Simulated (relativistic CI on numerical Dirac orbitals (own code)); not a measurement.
# Relativistic CI calculation, with input and output: Co³⁺

- system: Co³⁺.
- method: Dirac-Coulomb-Breit CI, KLI orbitals optimised for each configuration, model QED (radiative potential, 1s self-energy scaled to tabulated hydrogen-like ionisation energies), valence Slater integrals scaled by 0.9, multiplet model of photoemission in the sudden approximation in a parametric crystal field (relativistic CI on numerical Dirac orbitals, in-house)

The input:
```
atom Co  Z=27  charge=3  electrons=24
nucleus A=59  rms_radius_fm=3.7875
hamiltonian dirac-coulomb  breit=on  qed=on  c_scale=1
orbitals kli  potential=per-configuration
slater_scale 0.9
correlation none
mixing on
configurations
  [Ar] 3d6
  [He] 2s2 2p5 3s2 3p6 3d6
end
photoemission 2p T=300 lorentz=0.7 gauss=0.6
crystal_field Oh 10Dq=40400
```

The program writes its results to a structured record and prints no log; tables and figures of this report are taken from that record.

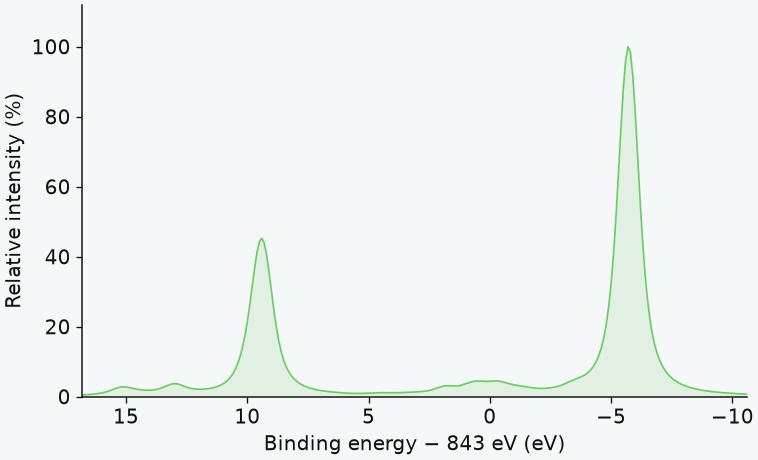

Fig. 1: 2p photoemission of Co IV (Co³⁺), [Ar] 3d⁶, in a field of Oh symmetry with 10Dq = 40,400 cm⁻¹. Multiplet model: relativistic Dirac–Coulomb–Breit theory, one configuration a step, Slater integrals scaled by 0.9, 300 K, Voigt broadening (Lorentzian 0.7 eV, Gaussian 0.6 eV full widths), computed with a radial Dirac CI code. The main maxima lie at 837.3 eV (100) and 852.4 eV (45), heights in % of the largest; the centroid is at 842.8 eV. The ground state has S = 0.00.

Results in brief:

| quantity | value |
| --- | --- |
| outcome | converged |
| hardware | 1 CPU thread, shared host |
| CPU time | 2 s |

Notes:

Limits: free-ion energies without screening by ligands, so binding energies differ from solids by tens of eV.
